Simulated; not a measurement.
# Ti3W: what a guessed cell relaxes into, part 3 of 4

The task: take a trial cell of Ti3W to zero force and stress.

DFT PBE, scalar-relativistic, plane waves, PAW. Earlier steps stand in the parts before.

## (5) Relaxation on the finer mesh

The end of the coarse run is made exact in the group found at a tolerance of 0.06 Å and reduced to its primitive cell.

Contents of input.yaml:

```yaml
crystal:
  lattice:
    - [2.8715953457, 0.0, 0.0]
    - [-1.4357976728, 2.4868745187, 0.0]
    - [0.0, 0.0, 9.5007818868]
  atoms:
    - { symbol: Ti, position: [0.3333333333, 0.6666666667, 0.5] }
    - { symbol: Ti, position: [0.6666666667, 0.3333333333, 0.2495959796] }
    - { symbol: Ti, position: [0.6666666667, 0.3333333333, 0.7504040204] }
    - { symbol: W, position: [0.3333333333, 0.6666666667, 0.0] }
basis:
  ecutwfc: 420
kpoints:
  mp_grid: { grid: [18, 18, 6] }
hamiltonian:
  xc: pbe
scf:
  occupations: { method: gaussian, width: 0.1 }
output:
  forces: true
  stress: true
  eigenvalues: true
  write_density: true
  write_potential: true
  elf: true
  volumetric_format: npy
relax:
  adjacent_minimum: "off"
  f_tol: 0.01
  max_steps: 80
  cell: { stress_tol: 0.05 }
```

The run is started by

```
$ dft run input.yaml --threads 1 --pin off --max-ram 2560MiB --backend cpu --events-out ev --progress --plain --runs-dir out
```

The program printed:

```text
Warning: RAYON_NUM_THREADS=1 ignored (pool sized by the plan → 1); use --threads N
[... 9 set-up lines as earlier in the session ...]
Crystal: 4 atoms, lattice volume = 67.848 Å³
Basis set: ecut = 420 eV, 1315 PW (Γ), exchange–correlation on 40×40×128 points (8 copies of the dense FFT grid, shifted against one another)
Bands: 30, of which v1, the nominal top of the filled ones, is band 25 counted from 1 (24 counted from 0)
[... 1 set-up line as earlier in the session ...]
Space group: P-6m2 (ITA 187), of the structure as read, at distance tolerance 4.1e-5 Å
k-points: 148 of 1944 (time reversal used)
[... 8 set-up lines as earlier in the session ...]
SCF iter   1: F=—  HF=-17883.218431 eV  |F-HF|=—  |Δ(HF+E_count)|=         —  Δρ=1.77e-2  dr2=1.76e0  ethr=1.77e-3  ⟨swp⟩=4.0  Hψ=16941  notcnv=0
preconditioner: auto → Kerker (q_TF=auto, 2.593 Å⁻¹)  [metal: Δε(μ)=0.003 eV  Ē_g=2.750 eV  σ=0.100 eV  W_gap=0.02  n_scr=12 (ndim 8)  ℏωp=19.1 eV  f_vac=0.000  D(μ)=6.60/eV (n_scr^D=78)]
SCF iter   2: F=—  HF=-17883.178338 eV  |F-HF|=—  |Δ(HF+E_count)|=   4.01e-2  Δρ=7.54e-3  dr2=3.71e-1  ethr=1.77e-3  ⟨swp⟩=1.0  Hψ=5625  notcnv=0
SCF iter   3: F=—  HF=-17883.166609 eV  |F-HF|=—  |Δ(HF+E_count)|=   1.17e-2  Δρ=1.12e-3  dr2=1.79e-3  ethr=7.42e-4  ⟨swp⟩=1.0  Hψ=4427  notcnv=0  defer=2
SCF iter   4: F=—  HF=-17883.166353 eV  |F-HF|=—  |Δ(HF+E_count)|=   2.56e-4  Δρ=3.03e-4  dr2=7.36e-5  ethr=3.58e-6  ⟨swp⟩=2.0  Hψ=5531  notcnv=0  defer=2
SCF iter   5: F=—  HF=-17883.166429 eV  |F-HF|=—  |Δ(HF+E_count)|=   7.62e-5  Δρ=6.70e-5  dr2=2.86e-6  ethr=1.47e-7  ⟨swp⟩=2.6  Hψ=7021  notcnv=0  defer=9
SCF iter   6: F=—  HF=-17883.166429 eV  |F-HF|=—  |Δ(HF+E_count)|=   1.93e-7  Δρ=1.97e-5  dr2=2.59e-7  ethr=5.71e-9  ⟨swp⟩=2.6  Hψ=7235  notcnv=0  defer=9
SCF iter   7: F=-17883.166429 eV  HF=-17883.166429 eV  |F-HF|=3.42e-8  |Δ(HF+E_count)|=   2.59e-8  Δρ=5.40e-6  dr2=3.90e-8  ethr=2.00e-10  ⟨swp⟩=9.7  Hψ=27936  notcnv=0
SCF 1 converged in 7 iterations: F = -17883.166429 eV  dr2 = 3.90e-8
relax step   1: F+E_penalty+E_count = -17883.16642919 eV  Δ(F+E_penalty+E_count) = +0.000e0 eV  max|allowed force component| = 2.049e-1 eV/Å  Δτ_max = 0.0000 Å  P = -0.328 GPa  Ω = 67.848 Å³  (7 SCF iters, dr2 threshold 1.00e-7 eV, accepted)
Crystal: 4 atoms, lattice volume = 67.459 Å³
Basis set: ecut = 420 eV, 1317 PW (Γ), exchange–correlation on 40×40×128 points (8 copies of the dense FFT grid, shifted against one another)
[... 2 set-up lines as earlier in the session ...]
SCF iter   1: F=—  HF=-17883.333860 eV  |F-HF|=—  |Δ(HF+E_count)|=         —  Δρ=2.55e-2  dr2=5.01e0  ethr=3.10e-3  ⟨swp⟩=9.0  Hψ=18763  notcnv=0
preconditioner: auto → Kerker (q_TF=auto, 2.595 Å⁻¹)  [metal: Δε(μ)=0.007 eV  Ē_g=2.751 eV  σ=0.100 eV  W_gap=0.04  n_scr=12 (ndim 8)  ℏωp=19.2 eV  f_vac=0.000  D(μ)=5.01/eV (n_scr^D=64)]
SCF iter   2: F=—  HF=-17883.212129 eV  |F-HF|=—  |Δ(HF+E_count)|=   1.22e-1  Δρ=1.16e-2  dr2=1.19e0  ethr=3.10e-3  ⟨swp⟩=1.2  Hψ=5658  notcnv=0  defer=6
SCF iter   3: F=—  HF=-17883.171446 eV  |F-HF|=—  |Δ(HF+E_count)|=   4.07e-2  Δρ=1.49e-3  dr2=2.97e-3  ethr=2.38e-3  ⟨swp⟩=1.3  Hψ=4480  notcnv=0  defer=7
SCF iter   4: F=—  HF=-17883.170784 eV  |F-HF|=—  |Δ(HF+E_count)|=   6.62e-4  Δρ=4.51e-4  dr2=3.33e-4  ethr=5.95e-6  ⟨swp⟩=2.0  Hψ=6260  notcnv=0  defer=15
SCF iter   5: F=—  HF=-17883.170696 eV  |F-HF|=—  |Δ(HF+E_count)|=   8.85e-5  Δρ=1.17e-4  dr2=1.15e-5  ethr=6.66e-7  ⟨swp⟩=2.1  Hψ=5688  notcnv=0  defer=15
SCF iter   6: F=—  HF=-17883.170695 eV  |F-HF|=—  |Δ(HF+E_count)|=   1.27e-6  Δρ=3.53e-5  dr2=9.78e-7  ethr=2.31e-8  ⟨swp⟩=2.3  Hψ=6246  notcnv=0  defer=15
SCF iter   7: F=-17883.170694 eV  HF=-17883.170694 eV  |F-HF|=1.58e-7  |Δ(HF+E_count)|=   9.46e-8  Δρ=1.00e-5  dr2=1.79e-7  ethr=8.00e-10  ⟨swp⟩=11.0  Hψ=30731  notcnv=0
SCF 2 converged in 7 iterations: F = -17883.170694 eV  dr2 = 1.79e-7
  Residual-converged pass: ⟨swp⟩=1.0  Hψ=5037  notcnv=0  max |occ|·‖R‖ = 7.1e-9 eV (tolerance 1.0e-8 eV)  dr2=1.79e-7  dr2_onsite=1.30e-8  max |Δocc| = 1.1e-10
relax step   2: F+E_penalty+E_count = -17883.17069434 eV  Δ(F+E_penalty+E_count) = -4.265e-3 eV  max|allowed force component| = 2.208e-1 eV/Å  Δτ_max = 0.0644 Å  P = -0.037 GPa  Ω = 67.459 Å³  energy of the carried Pulay correction = +6.272e-5 eV  (7 SCF iters, dr2 threshold 4.00e-7 eV, accepted)
Crystal: 4 atoms, lattice volume = 67.497 Å³
Basis set: ecut = 420 eV, 1303 PW (Γ), exchange–correlation on 40×40×128 points (8 copies of the dense FFT grid, shifted against one another)
iter 1 solved again at ethr=2.27e-3 eV; its pass at ethr=3.10e-3 eV (dr2=1.13e0 eV) is discarded
SCF iter   1: F=—  HF=-17883.213815 eV  |F-HF|=—  |Δ(HF+E_count)|=         —  Δρ=1.21e-2  dr2=1.13e0  ethr=2.27e-3  ⟨swp⟩=1.0  Hψ=20748  notcnv=0
preconditioner: auto → Kerker (q_TF=auto, 2.595 Å⁻¹)  [metal: Δε(μ)=0.004 eV  Ē_g=2.832 eV  σ=0.100 eV  W_gap=0.02  n_scr=12 (ndim 8)  ℏωp=19.2 eV  f_vac=0.000  D(μ)=6.30/eV (n_scr^D=66)]
SCF iter   2: F=—  HF=-17883.186386 eV  |F-HF|=—  |Δ(HF+E_count)|=   2.74e-2  Δρ=5.28e-3  dr2=2.54e-1  ethr=2.27e-3  ⟨swp⟩=1.0  Hψ=4440  notcnv=0
SCF iter   3: F=—  HF=-17883.177787 eV  |F-HF|=—  |Δ(HF+E_count)|=   8.60e-3  Δρ=8.16e-4  dr2=8.40e-4  ethr=5.07e-4  ⟨swp⟩=1.0  Hψ=4444  notcnv=0
SCF iter   4: F=—  HF=-17883.177724 eV  |F-HF|=—  |Δ(HF+E_count)|=   6.31e-5  Δρ=1.66e-4  dr2=3.44e-5  ethr=1.68e-6  ⟨swp⟩=2.0  Hψ=5638  notcnv=0
SCF iter   5: F=—  HF=-17883.177786 eV  |F-HF|=—  |Δ(HF+E_count)|=   6.16e-5  Δρ=4.86e-5  dr2=3.09e-6  ethr=6.87e-8  ⟨swp⟩=2.1  Hψ=5424  notcnv=0
SCF iter   6: F=-17883.177785 eV  HF=-17883.177785 eV  |F-HF|=7.65e-8  |Δ(HF+E_count)|=   3.25e-7  Δρ=1.29e-5  dr2=1.38e-7  ethr=8.00e-10  ⟨swp⟩=11.6  Hψ=31430  notcnv=0
SCF 3 converged in 6 iterations: F = -17883.177785 eV  dr2 = 1.38e-7
  Residual-converged pass: ⟨swp⟩=1.0  Hψ=5035  notcnv=0  max |occ|·‖R‖ = 7.1e-9 eV (tolerance 1.0e-8 eV)  dr2=1.38e-7  dr2_onsite=1.52e-8  max |Δocc| = 1.1e-10
relax step   3: F+E_penalty+E_count = -17883.17778536 eV  Δ(F+E_penalty+E_count) = -7.091e-3 eV  max|allowed force component| = 1.147e-2 eV/Å  Δτ_max = 0.0331 Å  P = +0.120 GPa  Ω = 67.497 Å³  energy of the carried Pulay correction = +5.654e-5 eV  (6 SCF iters, dr2 threshold 4.00e-7 eV, accepted)
Crystal: 4 atoms, lattice volume = 67.571 Å³
Basis set: ecut = 420 eV, 1329 PW (Γ), exchange–correlation on 40×40×128 points (8 copies of the dense FFT grid, shifted against one another)
iter 1 solved again at ethr=5.40e-8 eV; its pass at ethr=3.10e-3 eV (dr2=2.70e-5 eV) is discarded
SCF iter   1: F=—  HF=-17883.177817 eV  |F-HF|=—  |Δ(HF+E_count)|=         —  Δρ=2.37e-4  dr2=3.54e-5  ethr=5.40e-8  ⟨swp⟩=2.5  Hψ=23909  notcnv=0
preconditioner: auto → Kerker (q_TF=auto, 2.595 Å⁻¹)  [metal: Δε(μ)=0.002 eV  Ē_g=2.800 eV  σ=0.100 eV  W_gap=0.01  n_scr=12 (ndim 8)  ℏωp=19.2 eV  f_vac=0.000  D(μ)=6.45/eV (n_scr^D=78)]
SCF iter   2: F=—  HF=-17883.177868 eV  |F-HF|=—  |Δ(HF+E_count)|=   5.07e-5  Δρ=1.28e-4  dr2=1.11e-5  ethr=5.40e-8  ⟨swp⟩=1.3  Hψ=4521  notcnv=0
SCF iter   3: F=—  HF=-17883.177865 eV  |F-HF|=—  |Δ(HF+E_count)|=   2.85e-6  Δρ=2.01e-5  dr2=4.05e-7  ethr=2.22e-8  ⟨swp⟩=2.0  Hψ=5598  notcnv=0
iter 4 did not close the SCF: its close was put off for the readings that it lacked (scf_convergence_deferred on its scf_iter line)
SCF iter   4: F=-17883.177865 eV  HF=-17883.177865 eV  |F-HF|=4.31e-9  |Δ(HF+E_count)|=   7.97e-8  Δρ=4.93e-6  dr2=1.13e-8  ethr=8.10e-10  ⟨swp⟩=2.1  Hψ=5698  notcnv=0
iter 5 did not close the SCF: its close was put off for the readings that it lacked (scf_convergence_deferred on its scf_iter line)
SCF iter   5: F=-17883.177865 eV  HF=-17883.177865 eV  |F-HF|=2.69e-10  |Δ(HF+E_count)|=  4.47e-10  Δρ=1.11e-6  dr2=6.25e-10  ethr=2.27e-11  ⟨swp⟩=2.1  Hψ=7105  notcnv=0
SCF iter   6: F=-17883.177865 eV  HF=-17883.177865 eV  |F-HF|=7.28e-12  |Δ(HF+E_count)|=  2.91e-11  Δρ=2.18e-7  dr2=3.19e-11  ethr=1.25e-12  ⟨swp⟩=4.2  Hψ=22297  notcnv=0
SCF 4 converged in 6 iterations: F = -17883.177865 eV  dr2 = 3.19e-11
relax step   4: F+E_penalty+E_count = -17883.17786478 eV  Δ(F+E_penalty+E_count) = -7.942e-5 eV  max|allowed force component| = 9.358e-4 eV/Å  Δτ_max = 0.0014 Å  P = -0.052 GPa  Ω = 67.571 Å³  energy of the carried Pulay correction = +4.456e-5 eV  (6 SCF iters, dr2 threshold 2.05e-7 eV, accepted)
Crystal: 4 atoms, lattice volume = 67.540 Å³
iter 1 solved again at ethr=9.57e-7 eV; its pass at ethr=3.10e-3 eV (dr2=4.78e-4 eV) is discarded
SCF iter   1: F=—  HF=-17883.177829 eV  |F-HF|=—  |Δ(HF+E_count)|=         —  Δρ=2.51e-4  dr2=4.76e-4  ethr=9.57e-7  ⟨swp⟩=1.0  Hψ=19517  notcnv=0
preconditioner: auto → Kerker (q_TF=auto, 2.595 Å⁻¹)  [metal: Δε(μ)=0.002 eV  Ē_g=2.802 eV  σ=0.100 eV  W_gap=0.01  n_scr=12 (ndim 8)  ℏωp=19.2 eV  f_vac=0.000  D(μ)=6.45/eV (n_scr^D=78)]
SCF iter   2: F=—  HF=-17883.177822 eV  |F-HF|=—  |Δ(HF+E_count)|=   7.14e-6  Δρ=1.12e-4  dr2=1.07e-4  ethr=9.53e-7  ⟨swp⟩=1.0  Hψ=4440  notcnv=0
SCF iter   3: F=—  HF=-17883.177819 eV  |F-HF|=—  |Δ(HF+E_count)|=   2.85e-6  Δρ=1.44e-5  dr2=2.84e-7  ethr=2.14e-7  ⟨swp⟩=1.0  Hψ=4442  notcnv=0
SCF iter   4: F=—  HF=-17883.177876 eV  |F-HF|=—  |Δ(HF+E_count)|=   5.74e-5  Δρ=4.47e-6  dr2=1.48e-8  ethr=5.69e-10  ⟨swp⟩=2.0  Hψ=5793  notcnv=0
iter 5 did not close the SCF: its close was put off for the readings that it lacked (scf_convergence_deferred on its scf_iter line)
SCF iter   5: F=-17883.177876 eV  HF=-17883.177876 eV  |F-HF|=1.16e-9  |Δ(HF+E_count)|=   3.73e-9  Δρ=1.06e-6  dr2=1.65e-9  ethr=2.97e-11  ⟨swp⟩=2.1  Hψ=5875  notcnv=0
SCF iter   6: F=-17883.177876 eV  HF=-17883.177876 eV  |F-HF|=2.55e-11  |Δ(HF+E_count)|=  9.09e-11  Δρ=2.18e-7  dr2=4.66e-11  ethr=3.31e-12  ⟨swp⟩=5.2  Hψ=21611  notcnv=0
SCF 5 converged in 6 iterations: F = -17883.177876 eV  dr2 = 4.66e-11
relax step   5: F+E_penalty+E_count = -17883.17787623 eV  Δ(F+E_penalty+E_count) = -1.145e-5 eV  max|allowed force component| = 8.265e-4 eV/Å  Δτ_max = 0.0001 Å  P = +0.019 GPa  Ω = 67.540 Å³  energy of the carried Pulay correction = +4.961e-5 eV  (6 SCF iters, dr2 threshold 1.27e-8 eV, accepted)
Basis set: ecut = 420 eV, 1329 PW (Γ), exchange–correlation on 40×40×144 points (8 copies of the dense FFT grid, shifted against one another)
[... 1 set-up line as earlier in the session ...]
iter 1 solved again at ethr=3.75e-8 eV; its pass at ethr=3.10e-3 eV (dr2=1.87e-5 eV) is discarded
SCF iter   1: F=—  HF=-17883.177820 eV  |F-HF|=—  |Δ(HF+E_count)|=         —  Δρ=9.57e-5  dr2=1.50e-7  ethr=3.75e-8  ⟨swp⟩=3.7  Hψ=28715  notcnv=0
preconditioner: auto → Kerker (q_TF=auto, 2.595 Å⁻¹)  [metal: Δε(μ)=0.002 eV  Ē_g=2.803 eV  σ=0.100 eV  W_gap=0.01  n_scr=12 (ndim 8)  ℏωp=19.2 eV  f_vac=0.000  D(μ)=6.45/eV (n_scr^D=78)]
SCF iter   2: F=—  HF=-17883.177820 eV  |F-HF|=—  |Δ(HF+E_count)|=   6.80e-7  Δρ=4.86e-5  dr2=3.88e-8  ethr=3.00e-10  ⟨swp⟩=2.0  Hψ=7076  notcnv=0
SCF iter   3: F=—  HF=-17883.177823 eV  |F-HF|=—  |Δ(HF+E_count)|=   3.25e-6  Δρ=8.51e-7  dr2=1.19e-10  ethr=7.76e-11  ⟨swp⟩=1.0  Hψ=4440  notcnv=0
iter 4 did not close the SCF: its close was put off for the readings that it lacked (scf_convergence_deferred on its scf_iter line)
SCF iter   4: F=-17883.177823 eV  HF=-17883.177823 eV  |F-HF|=0.00e0  |Δ(HF+E_count)|=  4.37e-10  Δρ=2.26e-7  dr2=1.45e-11  ethr=1.00e-12  ⟨swp⟩=2.4  Hψ=6279  notcnv=0
iter 5 did not close the SCF: its close was put off for the readings that it lacked (scf_convergence_deferred on its scf_iter line)
SCF iter   5: F=-17883.177823 eV  HF=-17883.177823 eV  |F-HF|=3.64e-12  |Δ(HF+E_count)|=  7.28e-12  Δρ=3.77e-8  dr2=6.71e-13  ethr=1.00e-12  ⟨swp⟩=1.0  Hψ=4440  notcnv=0
iter 6 did not close the SCF: its close was put off for the readings that it lacked (scf_convergence_deferred on its scf_iter line)
SCF iter   6: F=-17883.177823 eV  HF=-17883.177823 eV  |F-HF|=0.00e0  |Δ(HF+E_count)|=    0.00e0  Δρ=9.08e-9  dr2=5.63e-14  ethr=1.00e-12  ⟨swp⟩=1.0  Hψ=4440  notcnv=0
iter 7 did not close the SCF: its close was put off for the readings that it lacked (scf_convergence_deferred on its scf_iter line)
SCF iter   7: F=-17883.177823 eV  HF=-17883.177823 eV  |F-HF|=3.64e-12  |Δ(HF+E_count)|=  3.64e-12  Δρ=1.98e-9  dr2=2.47e-15  ethr=1.00e-12  ⟨swp⟩=1.0  Hψ=4440  notcnv=0
SCF iter   8: F=-17883.177823 eV  HF=-17883.177823 eV  |F-HF|=3.64e-12  |Δ(HF+E_count)|=  3.64e-12  Δρ=5.06e-10  dr2=2.76e-16  ethr=1.00e-12  ⟨swp⟩=2.2  Hψ=11232  notcnv=0
SCF 6 converged in 8 iterations: F = -17883.177823 eV  dr2 = 2.76e-16
relax step   6: F+E_penalty+E_count = -17883.17782302 eV  Δ(F+E_penalty+E_count) = +5.321e-5 eV  max|allowed force component| = 8.113e-4 eV/Å  Δτ_max = 0.0000 Å  P = +0.020 GPa  Ω = 67.540 Å³  stress off target by 2.53e-2 GPa  SCF on the basis re-selected at this cell (its energy is not comparable with the rows above)  (8 SCF iters)
basis re-selected at this cell: Δ(F+E_penalty+E_count) = +5.321e-5 eV, ΔP = +0.001 GPa vs the last step (what re-selecting the basis moved, of the pressure what is left beyond the Pulay correction that the steps carried, after the strain that the cell walked since its last selection, with what the two solves' SCF thresholds leave and, on support functions, any second-order correction that the steps lacked; it is no measure of the basis error at this ecutwfc). The dense FFT grid was sized anew with the basis: this SCF ran on 20×20×72 points, the steps before it on 20×20×64, so part of this shift can come from that change (see relax.cell in the input reference). This SCF's stress stands 2.53e-2 GPa from its target on what of the cell is left free (relax.cell.stress_tol is 5.00e-2 GPa) and its largest allowed force component is 8.11e-4 eV/Å (relax.f_tol is 1.00e-2 eV/Å): within both
SCF converged after 8 iterations
Free energy (F): -17883.177823 eV
Harris-Foulkes:  -17883.177823 eV  (|F-HF|=3.64e-12)
Internal energy: -17883.145578 eV  (E = F + TS)
E sigma→0 (E₀):  -17883.161700 eV
Entropy (-TS):   -0.032245 eV (-8.061 meV/atom)
Fermi energy:    15.536398 eV
--- Per-component energies (eV) ---
  E_band       = -565.924386
  E_kinetic    = 1266.748668
  E_local      = -3073.223752  (includes V_loc(G=0)·N_el)
  E_nonlocal   = 25.480371
  E_hartree    = 1228.471465
  E_xc         = -558.844264
  E_vxc        = -604.019147  (∫ρ·V_xc dr)
  E_paw        = -11705.413575  (= ΣΔE_a)
  E_vpaw       = -637.853747  (= ΣTr[D̂ρ^β])
  E_aug_tail   = 0.000290  (compensation charges beyond the density's cutoff)
  E_ewald      = -5066.364781
  E_smearing   = -0.032245  (= −TS)
  E_closure    = -0.000000  (closes the sum)
  Σ components = -17883.177823   (vs F -17883.177823, Δ=0.00e0)
--- Forces (eV/Å), atoms counted from 1 ---
  atom   1  Ti     0.00000000     0.00000000    -0.00000000
  atom   2  Ti     0.00000000     0.00000000    -0.00081129
  atom   3  Ti    -0.00000000     0.00000000     0.00081129
  atom   4  W      0.00000000    -0.00000000    -0.00000000
  max |Σ_I F_I| component: 1.30e-16 eV/Å
--- Stress (GPa, compression-positive) ---
        0.025250       0.000000      -0.000000
        0.000000       0.025250       0.000000
       -0.000000       0.000000       0.008556
  P = ⅓ Tr σ = 0.0197 GPa (0.197 kbar)
--- Band table (eV; the first three rows and the last of 148) ---
  k-point 0: bands = ["-58.1766", "-41.1736", "-41.1563", "-41.0252", "-22.4835", "-21.9489", "-21.9489", "-17.6478", "-17.4444", "-17.1233", "-17.0882", "-17.0882", "-17.0808", "-17.0808", "-16.9523", "-16.9523", "8.0584", "10.1962", "11.0145", "12.1364", "14.5735", "15.2872", "15.2872", "15.3126", "15.8644", "16.0240", "16.2794", "16.2794", "16.4061", "16.4061"]
  k-point 1: bands = ["-58.1766", "-41.1737", "-41.1562", "-41.0252", "-22.4834", "-21.9489", "-21.9489", "-17.6510", "-17.4391", "-17.1254", "-17.0882", "-17.0882", "-17.0807", "-17.0807", "-16.9523", "-16.9523", "8.0784", "10.0711", "11.1101", "12.1844", "14.5843", "15.2864", "15.2864", "15.3230", "15.7896", "16.0063", "16.2753", "16.2753", "16.4164", "16.4164"]
  k-point 2: bands = ["-58.1766", "-41.1738", "-41.1561", "-41.0252", "-22.4834", "-21.9489", "-21.9489", "-17.6570", "-17.4287", "-17.1298", "-17.0884", "-17.0884", "-17.0806", "-17.0806", "-16.9523", "-16.9523", "8.1215", "9.8722", "11.2395", "12.2919", "14.6246", "15.2849", "15.2849", "15.2996", "15.6699", "15.9648", "16.2636", "16.2636", "16.4483", "16.4483"]
  k-point 147: bands = ["-58.0975", "-41.0411", "-41.0411", "-40.9279", "-22.5615", "-22.5562", "-22.3313", "-17.5704", "-17.5396", "-17.5069", "-17.5009", "-17.4998", "-17.3449", "-17.3266", "-17.2095", "-17.1782", "12.9707", "13.4392", "13.5004", "13.5903", "13.6323", "14.0918", "14.3385", "14.3584", "15.0983", "15.2832", "15.4732", "15.5133", "16.5317", "16.9064"]
--- Relaxed structure (5 steps of the walk, 5 accepted, 1 SCFs on fresh bases) ---
  F+E_penalty+E_count = -17883.17782302 eV   max|allowed force component| = 8.113e-4 eV/Å   (the final SCF, on the basis selected at the relaxed cell)
  cell:  # Å, volume = 67.5401 Å³
    - [2.852916950590422, -2.8679664808849064e-11, 1.0819345185105211e-19]
    - [-1.4264584752703733, 2.470698554112879, -5.4096725924582006e-20]
    - [3.5796213041283515e-19, 8.075328253375774e-33, 9.581925481250764]
  atoms:
    - { symbol: Ti, position: [0.33333333333333326, 0.6666666666666667, 0.5] }
    - { symbol: Ti, position: [0.6666666666666667, 0.33333333333333337, 0.25303656971768324] }
    - { symbol: Ti, position: [0.6666666666666667, 0.33333333333333337, 0.7469634302823169] }
    - { symbol: W, position: [0.33333333333333326, 0.6666666666666667, -1.8312236765245077e-19] }
```

Wall time 4 min (1 thread of Arm Neoverse V1, shared host); peak memory 0.51 GiB.

Relaxation path:

```
step  energy from step 1 (eV/cell)  largest force component (eV/Å)  pressure (GPa)  volume (Å³)
   1                        0.0000                          0.2049           -0.33        67.85
   2                       -0.0043                          0.2208           -0.04        67.46
   3                       -0.0114                          0.0115            0.12        67.50
   4                       -0.0114                          0.0009           -0.05        67.57
   5                       -0.0114                          0.0008            0.02        67.54
   6                       -0.0114                          0.0008            0.02        67.54
```

Step 1 is the start. Step 6 repeats the geometry before it on a plane-wave basis chosen anew for that cell, so its energy need not be comparable with the rows above.

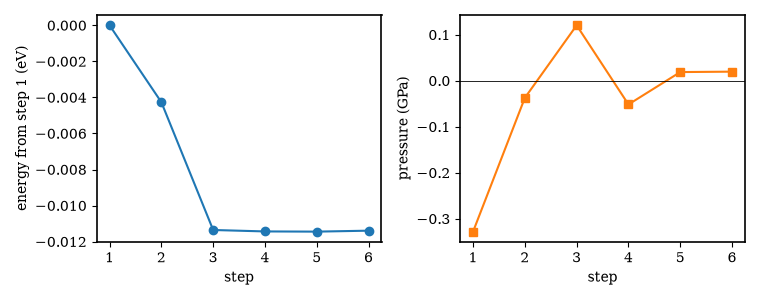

Energy and pressure along the relaxation.

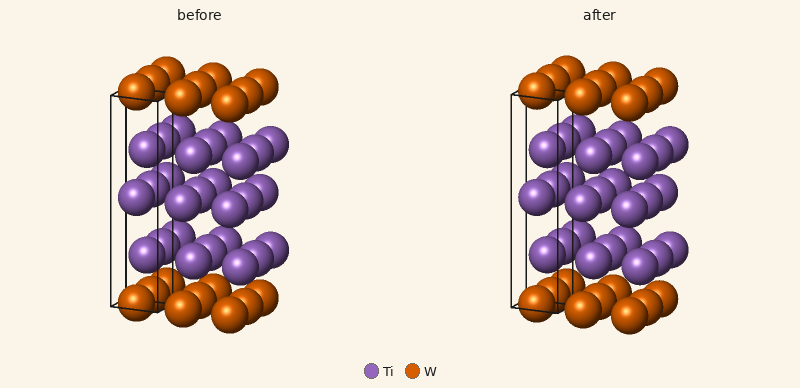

The structure before (left) and after (right) the relaxation, drawn at the same scale.

|  | before | after | change |
| --- | --- | --- | --- |
| a (Å) | 2.872 | 2.853 | -0.7 % |
| b (Å) | 2.872 | 2.853 | -0.7 % |
| c (Å) | 9.501 | 9.582 | +0.9 % |
| volume (Å³/atom) | 16.96 | 16.89 | -0.5 % |
| shortest distance (Å) | 2.872 | 2.853 | -0.7 % |
| space group (0.01 Å) | P-6m2 | P-6m2 | same |

The run keeps the 12 symmetry operations of the start, so it could not have lowered the symmetry.

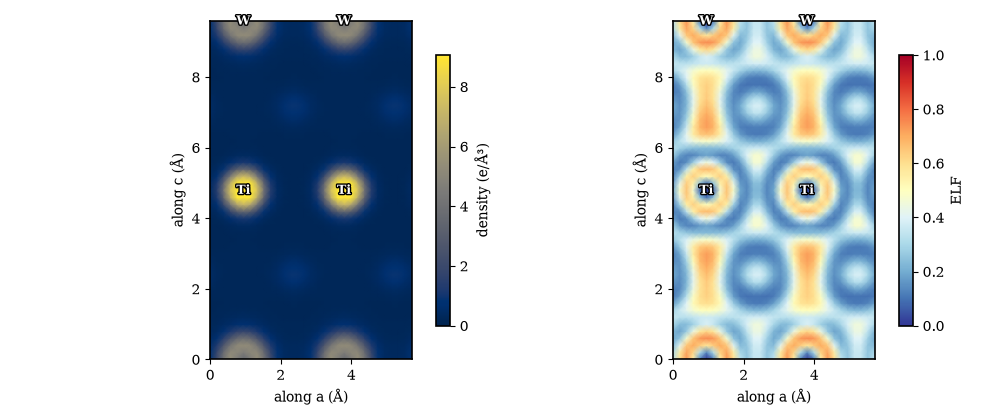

Density (left) and ELF (right) in a lattice plane of the grid's cell (edges 2.85 and 9.58 Å, at 0.667 of the third edge), which holds Ti and W. Only atoms in the plane are labelled; the density scale stops at 9.06 e/Å³. Both are smooth fields of the valence electrons: close to the nuclei they are not physical.

Outside the cores ELF peaks at 0.76 between the atoms, 2.0 Å from Ti.

[end of part 3 of 4]
